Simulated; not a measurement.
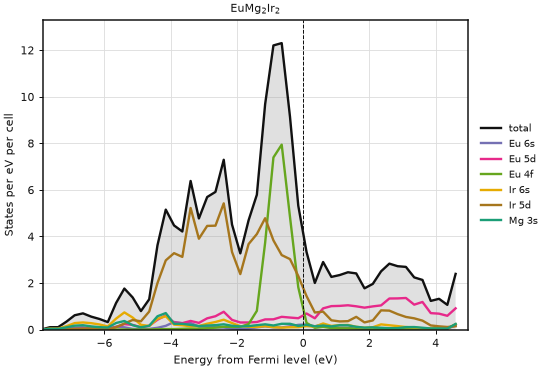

Density of states. Energies are counted from the Fermi level. The partial curves are projected on Löwdin-orthogonalised atomic shells.

Structure: EuMg2Ir2, space group P1, 5 atoms in the cell, a cell with substituted atoms; a = 4.09 Å, b = 4.17 Å, c = 5.84 Å, α = 71.62°, β = 69.84°, γ = 89.01°.

Level of theory: DFT with PBE, PAW plane waves, spin-orbit coupling, Ueff = 2.17 eV on Eu f, 5×5×4 k mesh, 420 eV cutoff, Fermi-Dirac smearing of 0.1 eV.

Q: Metal or insulator, and how many states lie at the Fermi level?

A: It is a metal. The density of states at the Fermi level isn't well fixed here: it changes fast, and within 0.3 eV it runs from 2.3 to 7.6 per eV and cell.

Q: Where is the tallest peak in the window, and which states make it?

A: The tallest peak in the window is at −0.7 eV; by projected weight it is Eu 4f (65 %) and Ir 5d (25 %).

Q: Where is the centre of the Ir 5d band?

A: Over the range shown, the centre of the Ir 5d weight lies 1.8 eV below the Fermi level, and about 85 % of the shell is filled.

The run is magnetic, with a net spin moment of 6.9 μB a cell, so time reversal doesn't pair the spinor levels. The structure was built from a prototype or by substitution, so it need not be a known phase. The atoms aren't at rest in this cell (largest force 6.1 eV/Å), so the relaxed material can differ. The cell is at 26 GPa in this functional.

Timing: the run behind this (5 atoms in its input) took 5.6 min on 2 threads (processor not recorded). The program was a development build.
